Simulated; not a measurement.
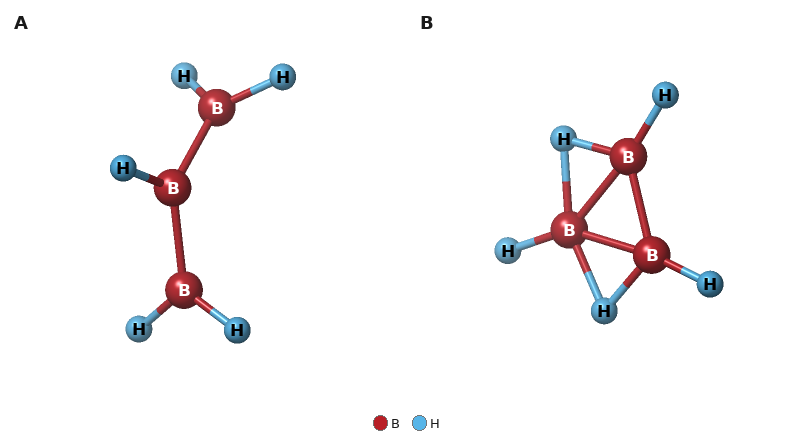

2 stationary structures of one formula. Geometries: PBE0-D4/def2-TZVP. Electronic energies: RHF-CCSD(T) (frozen core)/def2-TZVPP, without zero-point energy. No frequency run is at hand to confirm each as a minimum. Each is one conformer, not always the lowest.

Rank them by energy, lowest first.

B is lowest (C2v); A lies 22.4 kcal/mol above it (C2v).

Give E(B) − E(A) in kcal/mol at these levels too: PBE-D4/def2-TZVPP; PBE0-D4/def2-TZVPP; RHF-CCSD(T) (frozen core)/def2-TZVPP; PBE0-D4/def2-TZVP; ωB97M-V/def2-TZVPP; r2SCAN-D4/def2-TZVPP; B3LYP-D4/def2-TZVPP.

```tsv
level	E(B) − E(A) (kcal/mol)
PBE-D4/def2-TZVPP	−30.4
PBE0-D4/def2-TZVPP	−27.7
RHF-CCSD(T) (frozen core)/def2-TZVPP	−22.4
PBE0-D4/def2-TZVP	−27.6
ωB97M-V/def2-TZVPP	−23.4
r2SCAN-D4/def2-TZVPP	−27.1
B3LYP-D4/def2-TZVPP	−18.0
```

Timing: 14 timed runs behind this (inputs of 8 atoms) took 0.65 to 6.5 s of wall time each (median 1.1 s), on 2 threads of Intel Xeon 6975P-C. The hosts were shared, so the times are rough. The program was a development build.
